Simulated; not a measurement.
# Run report: C₂H₄AlCl, frequency calculation

- system: C₂H₄AlCl, SMILES C=[CH][AlH][Cl]
- method: PBE/def2-SVP, RKS

The geometry was optimised with PBE/def2-SVP. Figures and captions count atoms from 1; the log counts them from 0 in places.

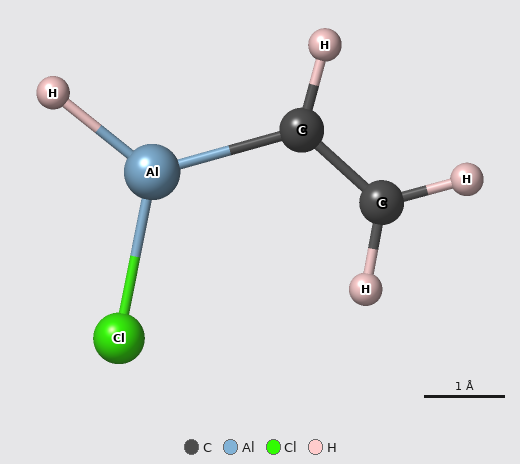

**Figure 1.** The structure as given in the input (ball-and-stick view, seen on its broad side). Sticks mark near contacts.

## Key numbers

```json
{"quantity": "outcome", "value": "converged"}
{"quantity": "total energy", "value": "−780.567033 hartree"}
{"quantity": "basis functions", "value": "84"}
{"quantity": "largest force", "value": "0.000 eV/Å"}
{"quantity": "zero-point energy", "value": "0.048810 hartree"}
{"quantity": "dipole moment", "value": "1.74 D"}
{"quantity": "wavenumbers, lowest and highest", "value": "107 and 3123 cm⁻¹"}
{"quantity": "hardware", "value": "1 thread of Arm Neoverse V1, 24 GiB of memory available, shared host"}
{"quantity": "wall time", "value": "75 s"}
{"quantity": "peak memory", "value": "0.11 GiB"}
```

## Input
```yaml
basis:
  gaussian:
    orbitals: def2-SVP
crystal:
  periodic: [false, false, false]
  atoms:
    - {symbol: C, position_ang: [-0.366455, 1.324877, -0.314737]}
    - {symbol: C, position_ang: [0.455873, 0.478961, 0.349154]}
    - {symbol: Al, position_ang: [0.283025, -1.455828, 0.215396]}
    - {symbol: Cl, position_ang: [-1.272768, -2.196381, -1.032268]}
    - {symbol: H, position_ang: [-1.178426, 0.954390, -0.966804]}
    - {symbol: H, position_ang: [-0.274126, 2.424845, -0.243673]}
    - {symbol: H, position_ang: [1.243273, 0.935509, 0.981200]}
    - {symbol: H, position_ang: [1.201704, -2.523574, 0.956034]}
hamiltonian:
  xc: {name: PBE}
phonons:
  temperatures: {t_min: 298.15, t_max: 298.15, t_step: 1}
```

Launch command:
```bash
dft run job.yaml --threads 1 --pin off --max-ram 3480MiB --events-out events.jsonl --progress --plain --runs-dir runs
```

## What the program printed
```
Functional definition: PBE
  name "PBE"
  parameter kappa = 0.804
  parameter beta = 0.06672455060314922
  exchange = pbe_x(kappa = kappa, mu = beta*pi^2/3)
  correlation = pbe_c(beta = beta)
936 factors; their error is unknown
mean field evaluation 1: about -21232.9887 eV, gradient 5.0e1 eV
mean field evaluation 2: about -21205.5467 eV, gradient 1.0e2 eV
mean field evaluation 4: about -21239.7824 eV, gradient 1.5e1 eV
mean field evaluation 8: about -21240.3647 eV, gradient 4.6e-2 eV
mean field evaluation 16: about -21240.3110 eV, gradient 2.0e-5 eV
mean field -21240.31099236 eV, -780.5670317695 hartree, gradient 2.0e-5 eV, S^2 0.000000; 0 other end points of the search recorded, 0 dependent functions left out
the calculation of the forces begins
reference -21240.31102835 eV, -780.5670330920 hartree; 23, 23 occupied and 61, 61 virtual orbitals, 936 factors
these checks for a lower state are left out or cut short: stability, starts, cluster_reference, orbital_swaps, neighbouring_geometries, increment
936 factors; their error is unknown
mean field -21240.31084918 eV, -780.5670265074 hartree, gradient 8.1e-7 eV, S^2 0.000000; 0 other end points of the search recorded, 0 dependent functions left out
[... from here on the field's lines of each further geometry are left out, up to the last ...]
the calculation of the forces begins
reference -21240.31101785 eV, -780.5670327060 hartree; 23, 23 occupied and 61, 61 virtual orbitals, 936 factors
these checks for a lower state are left out or cut short: stability, starts, cluster_reference, orbital_swaps, neighbouring_geometries, increment
936 factors; their error is unknown
mean field -21240.31098154 eV, -780.5670313718 hartree, gradient 2.2e-6 eV, S^2 0.000000; 0 other end points of the search recorded, 0 dependent functions left out
the calculation of the forces begins
reference -21240.31101753 eV, -780.5670326943 hartree; 23, 23 occupied and 61, 61 virtual orbitals, 936 factors
Total energy: -21240.31102835 eV, -780.5670330920 hartree
Atom 0 at    -0.366455     1.324877    -0.314737 Å, force     0.000212     0.000381     0.000067 eV/Å
Atom 1 at     0.455873     0.478961     0.349154 Å, force    -0.000215    -0.000222    -0.000223 eV/Å
Atom 2 at     0.283025    -1.455828     0.215396 Å, force    -0.000016     0.000397     0.000169 eV/Å
Atom 3 at    -1.272768    -2.196381    -1.032268 Å, force     0.000106    -0.000139    -0.000047 eV/Å
Atom 4 at    -1.178426     0.954390    -0.966804 Å, force    -0.000003    -0.000067     0.000075 eV/Å
Atom 5 at    -0.274126     2.424845    -0.243673 Å, force    -0.000062     0.000012     0.000065 eV/Å
Atom 6 at     1.243273     0.935509     0.981200 Å, force    -0.000054    -0.000102    -0.000170 eV/Å
Atom 7 at     1.201704    -2.523574     0.956034 Å, force     0.000032    -0.000260     0.000065 eV/Å
Dipole moment:     0.157602     0.301757     0.125719 e Å
Vibrations: 106.95 109.71 317.78 350.98 488.27 519.15 589.57 691.55 962.01 970.42 1019.34 1223.11 1369.32 1593.21 1911.08 3030.66 3048.89 3123.31 cm⁻¹, zero-point energy 1.328200 eV
```

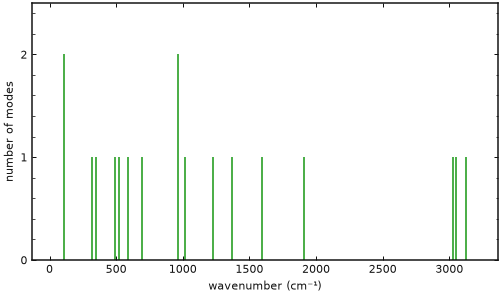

**Figure 2.** Harmonic vibrational wavenumbers from the force constants; neighbouring modes closer than 14 cm⁻¹ are counted in one stick. 18 modes from 107 to 3123 cm⁻¹, none imaginary.

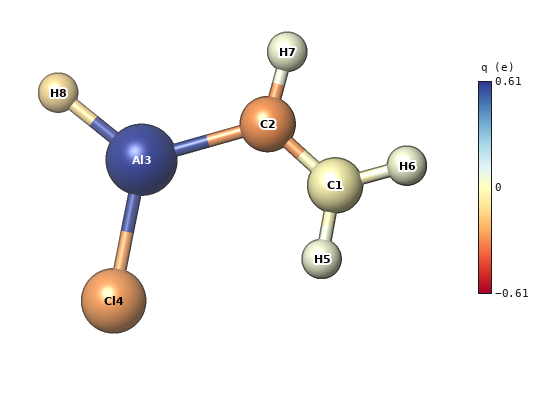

**Figure 3.** Mulliken charges, as the colour of each atom (ball-and-stick view, seen on its broad side; atoms are numbered from 1 in the order of the input; Mulliken charges depend strongly on the basis). By element: C −0.29 to −0.03, Al +0.58, Cl −0.27 and H −0.13 to +0.05 e.
